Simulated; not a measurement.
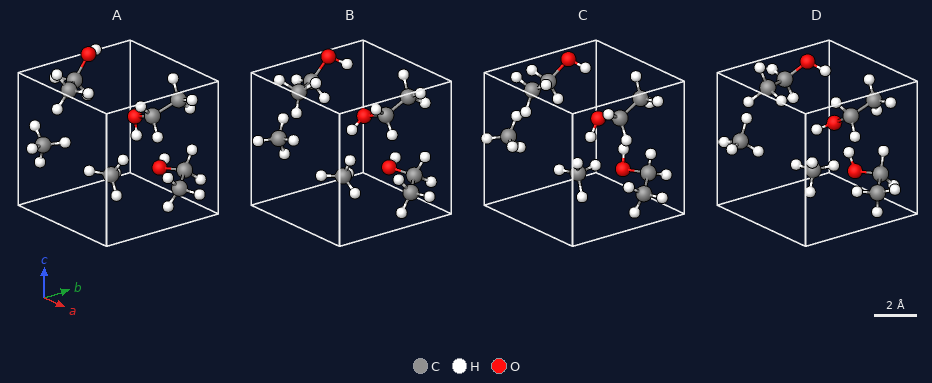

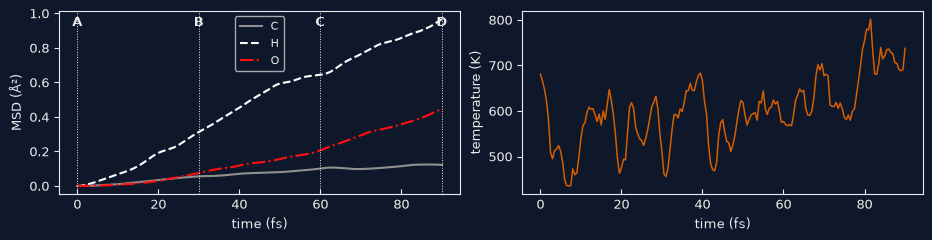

A Born-Oppenheimer molecular dynamics run of a periodic cell with 2 CH4 + 3 CH3CH2OH at 0.848 g/cm³, 90 fs long. Frames (A at 0 fs, B at 30 fs, C at 60 fs, D at 90 fs) and the history of the run. The picture is a ball-and-stick view of the simulation cell, seen from a free direction. Atoms that leave the cell re-enter on the other side.

Method: DFT PBE-D3(BJ), scalar-relativistic, plane waves, PAW. Run with plane-wave cutoff 420 eV; k-point mesh 1 × 1 × 1; Fermi-Dirac smearing 0.05 eV; low-accuracy preset; Langevin thermostat (NVT); set temperature 700 K; time step 0.5 fs; friction 0.02 per fs.

> What happens in this trajectory?

In the second half of the run the atoms are, in the root-mean-square, this far from where they began (common drift taken out): H 0.86 Å, O 0.52 Å, C 0.32 Å. The heavy atoms stay within a fraction of a molecule's size of their starting places, while the hydrogen atoms travel further, as molecules turn; so short a run doesn't tell a liquid from a solid. The mean temperature in the second half is 636 K (standard deviation 64 K). The potential energy is still drifting at the end, so the run hasn't reached equilibrium. The potential energy in the second half lies on average 73.1 meV per atom above the first frame.

Limits of the set-up: the program's low-accuracy preset was used; the periodic images lie only 6.9 Å apart, so the values are limited by the cell's size.

Cost: 6.2 min on 1 thread of Intel(R) Xeon(R) Platinum 8259CL CPU @ 2.50GHz (Skylake/Cascade Lake), with other jobs on the host, peak memory 0.47 GiB.
